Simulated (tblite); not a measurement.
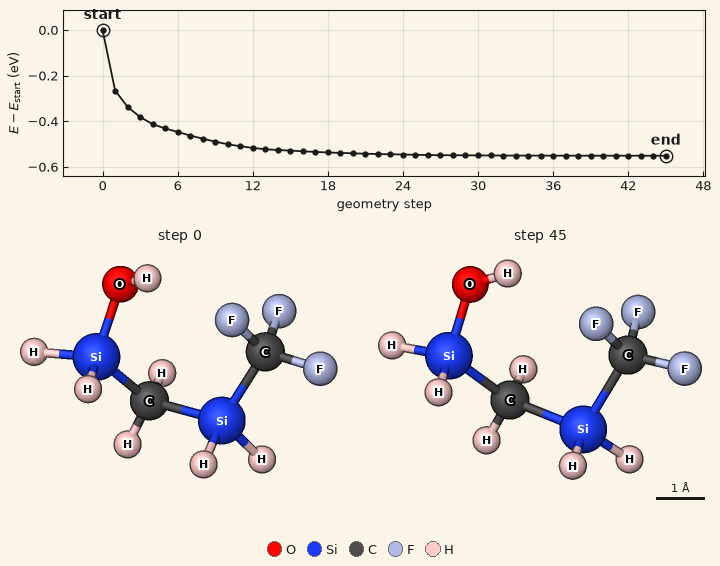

First and last geometry of a relaxation of C2H7F3OSi2, with the history of the run. The picture is a ball-and-stick view, seen at a tilt.

Computed with tblite 0.8.0, GFN2-xTB geometry optimisation, gas phase. 

### What do the curves and the structures tell?

It converged. The atom that moves furthest after the best rigid fit is an H atom (0.27 Å). Largest moves by element: H 0.27 Å, O 0.22 Å, Si 0.19 Å, F 0.12 Å, C 0.10 Å. Some distances before and after: C–Si 1.833 → 1.951 Å, C–Si 1.835 → 1.926 Å, O–Si 1.659 → 1.614 Å, H–Si 1.484 → 1.456 Å. Bond angles that change, for instance: Si–C–Si 107.4° → 117.9°, C–Si–H 112.8° → 103.0°, C–Si–H 106.2° → 115.4°. Among other motions, groups turn about O–Si by about 30°. After 45 geometry steps the energy has fallen by 0.551 eV. The run took 0.54 s on 1 thread of Intel(R) Xeon(R) Platinum 8259CL CPU @ 2.50GHz (shared host).
